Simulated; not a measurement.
# Single-point calculation of YC2

System: YC2 (I4/mmm, 3 atoms in the cell).
Method: DFT, PBE, plane waves, PAW, no spin polarisation.

The structure was built on a prototype by a generator; it need not be a known phase. Figures and captions count atoms from 1; the log counts them from 0 in places.

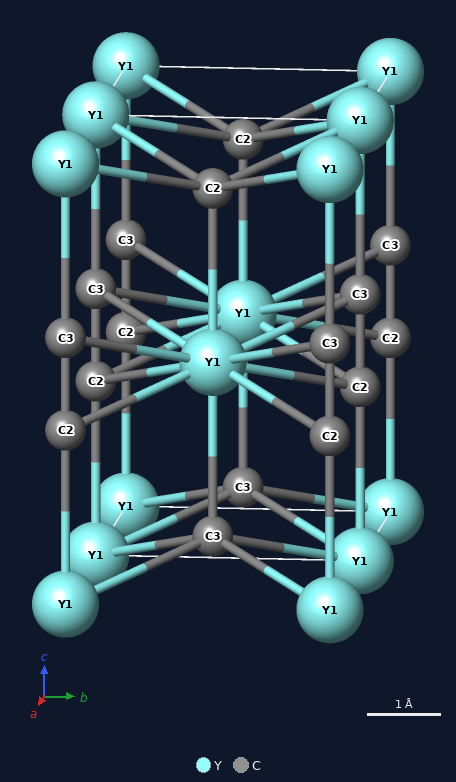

Fig. 1: The structure as given in the input (ball-and-stick view of the cell 2 times as large as that of the calculation, set on its symmetry axes, repeated 2 × 1 × 1, seen at an oblique angle; atoms are numbered from 1 in the order of the input). An atom can appear more than once, as a periodic image.

**Key numbers**

```tsv
quantity	value
outcome	converged
space group (tolerance 0.01 Å)	I4/mmm (139)
electrons treated	19
free energy	−4351.2044 eV
Fermi energy	11.205 eV
pressure	0.04 GPa
largest force (length of the vector)	0.246 eV/Å
hardware	4 threads of Arm Neoverse V2, 24 GiB of memory available, shared host
peak memory	0.28 GiB
```

**Notes**

Settings chosen away from the usual ones: kpoints.mp_grid.grid = [4, 4, 4]. These settings are looser than, or depart from, a standard set-up, so the numbers are not reference values for this system.

**Input file**
```yaml
crystal:
  lattice:
    - [-1.83839748038, 1.83839748038, 3.094618933978]
    - [1.83839748038, -1.83839748038, 3.094618933978]
    - [1.83839748038, 1.83839748038, -3.094618933978]
  atoms:
    - { symbol: "Y", position: [-7.60489001135e-19, -7.60489001135e-19, -2.00140971366e-35] }
    - { symbol: C, position: [0.3949246873029, 0.3949246873029, 3.181818976188e-35] }
    - { symbol: C, position: [0.6050753126971, 0.6050753126971, 7.424237909793e-35] }
basis:
  ecutwfc: 420
  ecutrho_ratio: 4
kpoints:
  mp_grid: { grid: [4, 4, 4] }
hamiltonian:
  xc: pbe
scf:
  occupations: { method: gaussian, width: 0.05 }
output:
  forces: true
  stress: true
  write_density: true
  write_potential: true
  elf: true
  volumetric_format: npy
```

Command:
```bash
dft run input.yaml --threads 4 --pin off --max-ram 8192MiB --backend cpu --events-out ev --progress --plain --runs-dir out
```

**Output**
```
Engine: dft, aarch64-unknown-linux-gnu
Pseudopotentials: kind: paw
Pseudopotential: Y, paw, valence charge 11, recommended cutoff 420 eV (normal), Y.paw
Pseudopotential: C, paw, valence charge 4, recommended cutoff 420 eV (normal), C.paw
Functional definition: PBE
  parameter kappa = 0.804
  parameter beta = 0.06672455060314922
  exchange = pbe_x(kappa = kappa, mu = beta*pi^2/3)
  correlation = pbe_c(beta = beta)
Crystal: 3 atoms, lattice volume = 41.836 Å³
Basis set: ecut = 420 eV, 815 PW (Γ), exchange–correlation on 60×60×60 points (8 copies of the dense FFT grid, shifted against one another)
Bands: 14, of which v1, the nominal top of the filled ones, is band 10 counted from 1 (9 counted from 0)
Symmetry: 16 space group operations
Space group: I4/mmm (ITA 139), of the structure as read, at distance tolerance 3.5e-5 Å
k-points: 13 of 64
Non-local potential: Y, projectors of the file, l = 0: 3, l = 1: 2, l = 2: 2, l = 3: 1
Non-local potential: C, projectors of the file, l = 0: 2, l = 1: 2, l = 2: 1
PAW form: soft (Blöchl's): semilocal exchange-correlation on the pseudo side does not see the compensation charge
PAW one-centre angular grid: Y, 590 points (default); XC on 64 Gauss nodes
PAW one-centre angular grid: C, 110 points (default); XC on 64 Gauss nodes
Initial density: superposition of atomic densities (neutral atoms: chi_scale 0, normalization atom), corrected by the library's trained network
Initial wavefunctions: pseudopotential atomic-orbital guess
Functional: x = pbe(κ = 0.804, μ = 0.2195149727645171), c = pbe(β = 0.06672455060314922)
SCF iter   1: F=—  HF=-4351.202446 eV  |F-HF|=—  |Δ(HF+E_count)|=         —  Δρ=1.78e-3  dr2=1.09e-3  ethr=1.77e-3  ⟨swp⟩=5.7  Hψ=917  notcnv=0
preconditioner: auto → none  [insulator: Δε(μ)=0.570 eV  Ē_g=15.445 eV  σ=0.050 eV  W_gap=0.88  n_scr=10 (ndim 8)  ℏωp=23.7 eV  f_vac=0.000  D(μ)=1.46/eV (n_scr^D=14)  ε∞_Penn≈3.3]
SCF iter   2: F=—  HF=-4351.203828 eV  |F-HF|=—  |Δ(HF+E_count)|=   1.38e-3  Δρ=8.97e-4  dr2=2.38e-4  ethr=5.76e-6  ⟨swp⟩=2.2  Hψ=383  notcnv=0
SCF iter   3: F=—  HF=-4351.204439 eV  |F-HF|=—  |Δ(HF+E_count)|=   6.12e-4  Δρ=1.75e-4  dr2=1.22e-5  ethr=1.25e-6  ⟨swp⟩=3.0  Hψ=315  notcnv=0
SCF iter   4: F=—  HF=-4351.204437 eV  |F-HF|=—  |Δ(HF+E_count)|=   1.89e-6  Δρ=5.10e-5  dr2=7.58e-7  ethr=6.41e-8  ⟨swp⟩=2.0  Hψ=296  notcnv=0
iter 5 did not close the SCF: its close was put off for the readings that it lacked (scf_convergence_deferred on its scf_iter line)
SCF iter   5: F=-4351.204438 eV  HF=-4351.204438 eV  |F-HF|=4.07e-8  |Δ(HF+E_count)|=   4.69e-7  Δρ=1.20e-5  dr2=6.18e-8  ethr=3.99e-9  ⟨swp⟩=2.0  Hψ=304  notcnv=0
SCF iter   6: F=-4351.204438 eV  HF=-4351.204438 eV  |F-HF|=2.54e-10  |Δ(HF+E_count)|=   1.67e-8  Δρ=2.34e-6  dr2=1.25e-9  ethr=3.25e-10  ⟨swp⟩=6.9  Hψ=1074  notcnv=0
SCF 1 converged in 6 iterations: F = -4351.204438 eV  dr2 = 1.25e-9
  greatest PAW one-centre occupation: 0.993 electrons in one spin orbital (limit 2), on the Y atom at site 0 (counted from 0), in its partial waves of l = 0
```

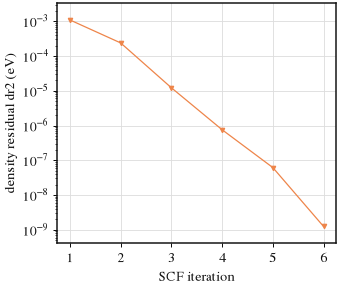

Fig. 2: Convergence of the self-consistent field: density residual dr2 against the SCF iteration. The residual falls at every step.

```
SCF converged after 6 iterations
Free energy (F): -4351.204438 eV
Harris-Foulkes:  -4351.204438 eV  (|F-HF|=2.54e-10)
Internal energy: -4351.202618 eV  (E = F + TS)
E sigma→0 (E₀):  -4351.203528 eV
Entropy (-TS):   -0.001820 eV (-0.607 meV/atom)
Fermi energy:    11.204680 eV
--- Per-component energies (eV) ---
  E_band       = -84.672917
  E_kinetic    = 480.724881
  E_local      = -712.945938  (includes V_loc(G=0)·N_el)
  E_nonlocal   = 104.937136
  E_hartree    = 213.245474
  E_xc         = -269.801480
  E_vxc        = -318.525274  (∫ρ·V_xc dr)
  E_paw        = -3022.907687  (= ΣΔE_a)
  E_vpaw       = -65.354310  (= ΣTr[D̂ρ^β])
  E_aug_tail   = 0.000018  (compensation charges beyond the density's cutoff)
  E_ewald      = -1144.455023
  E_smearing   = -0.001820  (= −TS)
  E_closure    = -0.000000  (closes the sum)
  Σ components = -4351.204438   (vs F -4351.204438, Δ=0.00e0)
--- Forces (eV/Å), atoms counted from 1 ---
  atom   1  Y      0.00000000     0.00000000     0.00000000
  atom   2  C      0.00000000    -0.00000000     0.24643191
  atom   3  C      0.00000000     0.00000000    -0.24643191
  max |Σ_I F_I| component: 5.55e-17 eV/Å
--- Stress (GPa, compression-positive) ---
       -0.832490       0.000000       0.000000
        0.000000      -0.832490      -0.000000
        0.000000      -0.000000       1.774577
  P = ⅓ Tr σ = 0.0365 GPa (0.365 kbar)
--- Band table (eV; the first three rows and the last of 13) ---
  k-point 0: bands = ["-31.7330", "-11.7030", "-11.7030", "-11.5281", "-4.6599", "5.1358", "6.0375", "7.6395", "7.6395", "10.3940", "10.3940", "11.3857", "13.3940", "13.8700"]
  k-point 1: bands = ["-31.7088", "-11.9240", "-11.8148", "-11.5712", "-4.1730", "4.9878", "5.4060", "6.5285", "7.1644", "9.0305", "13.2778", "13.8978", "14.3011", "15.6659"]
  k-point 2: bands = ["-31.6850", "-12.0349", "-11.9252", "-11.6155", "-4.2761", "5.2280", "5.8028", "6.8948", "7.1052", "8.0924", "13.4980", "15.0437", "16.0993", "16.8761"]
  k-point 12: bands = ["-31.7104", "-11.8328", "-11.7701", "-11.7701", "-4.3060", "3.6959", "6.9482", "6.9482", "8.1123", "10.1040", "14.5001", "14.8610", "14.8610", "14.9863"]
```

**File rho_z.tsv**
```
# z_ang	rho[e/angstrom^3]
# format = dft-planar-average/11
# lattice	-1.838397480	1.838397480	3.094618934
# lattice	1.838397480	-1.838397480	3.094618934
# lattice	1.838397480	1.838397480	-3.094618934
# sites	3
# site	39	-0.000000000	-0.000000000	-0.000000000
# site	6	0.000000000	0.000000000	2.444282830
# site	6	0.000000000	0.000000000	3.744955038
0.000000	9.114304e-1
0.134726	8.992665e-1
0.269453	8.631120e-1
0.404179	8.042980e-1
0.538906	7.259000e-1
0.673632	6.333559e-1
0.808358	5.342784e-1
0.943085	4.371547e-1
1.077811	3.493951e-1
1.212537	2.757536e-1
1.347264	2.178927e-1
1.481990	1.750372e-1
1.616717	1.450899e-1
1.751443	1.256659e-1
1.886169	1.148066e-1
2.020896	1.113164e-1
2.155622	1.148066e-1
2.290348	1.256659e-1
2.425075	1.450899e-1
2.559801	1.750372e-1
2.694528	2.178927e-1
2.829254	2.757536e-1
2.963980	3.493951e-1
3.098707	4.371547e-1
3.233433	5.342784e-1
3.368159	6.333559e-1
3.502886	7.259000e-1
3.637612	8.042980e-1
3.772339	8.631120e-1
3.907065	8.992665e-1
```

**File v_z.tsv**
```
# z_ang	v_es[eV]	v_tot[eV]
# format = dft-planar-average/11
# xc	pbe
# density_cutoff_ev	1680
# datasets	Y=:simpson_from_first_knot:soft	C=:simpson_from_first_knot:soft
# lattice	-1.838397480	1.838397480	3.094618934
# lattice	1.838397480	-1.838397480	3.094618934
# lattice	1.838397480	1.838397480	-3.094618934
# sites	3
# site	39	-0.000000000	-0.000000000	-0.000000000
# site	6	0.000000000	0.000000000	2.444282830
# site	6	0.000000000	0.000000000	3.744955038
0.000000	-7.319452e0	-2.144531e1
0.134726	-6.958448e0	-2.100743e1
0.269453	-5.924526e0	-1.975405e1
0.404179	-4.340201e0	-1.782254e1
0.538906	-2.357022e0	-1.537130e1
0.673632	-1.360090e-1	-1.258097e1
0.808358	2.136721e0	-9.667482e0
0.943085	4.257381e0	-6.850604e0
1.077811	6.075584e0	-4.302568e0
1.212537	7.569590e0	-2.099926e0
1.347264	8.778530e0	-2.530016e-1
1.481990	9.702641e0	1.225148e0
1.616717	1.034988e1	2.312197e0
1.751443	1.076128e1	2.983531e0
1.886169	1.098941e1	3.290619e0
2.020896	1.106414e1	3.368031e0
2.155622	1.098941e1	3.290619e0
2.290348	1.076128e1	2.983531e0
2.425075	1.034988e1	2.312197e0
2.559801	9.702641e0	1.225148e0
2.694528	8.778530e0	-2.530016e-1
2.829254	7.569590e0	-2.099926e0
2.963980	6.075584e0	-4.302568e0
3.098707	4.257381e0	-6.850604e0
3.233433	2.136721e0	-9.667482e0
3.368159	-1.360090e-1	-1.258097e1
3.502886	-2.357022e0	-1.537130e1
3.637612	-4.340201e0	-1.782254e1
3.772339	-5.924526e0	-1.975405e1
3.907065	-6.958448e0	-2.100743e1
```

Timing: the run behind this (3 atoms in its input) took 0.43 s of wall time on 4 threads of Arm Neoverse V2. The machine was shared, and the program was a development build.
